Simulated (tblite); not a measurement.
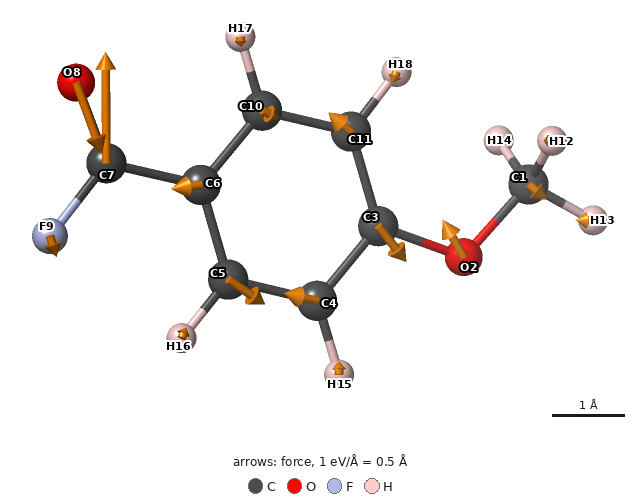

Starting geometry of C₈H₇FO₂ with the computed forces as orange arrows. Style: ball-and-stick. Shown at a tilt.

All numbers below come from GFN2-xTB geometry optimisation, gas phase in tblite 0.8.0. 

**What follows when this structure is relaxed?**

It isn't relaxed: the largest force vector, on C7, is 3.13 eV/Å. The final displacements follow the starting forces only in part (cosine between the two patterns 0.51). Over 22 geometry steps the energy falls by 0.193 eV. F9 moves most after the best rigid fit: 0.086 Å. Largest moves by element: F 0.086 Å, H 0.068 Å, C 0.064 Å, O 0.047 Å. Near-neighbour distances that change, for instance: O2–C3 1.385 → 1.348 Å, C7–O8 1.223 → 1.187 Å, C7–F9 1.338 → 1.373 Å, C4–C5 1.401 → 1.373 Å. Bond angles that change, for instance: C6–C7–F9 118.5° → 112.3°, C6–C7–O8 124.5° → 129.3°, C5–C6–C7 119.4° → 122.5°.

The GFN2-xTB geometry optimisation behind this (18 atoms in its input) took 0.13 s of wall time on one thread of Intel Xeon 6975P-C, with a peak memory of 0.18 GiB. The host was shared with other jobs, which can slow a run.
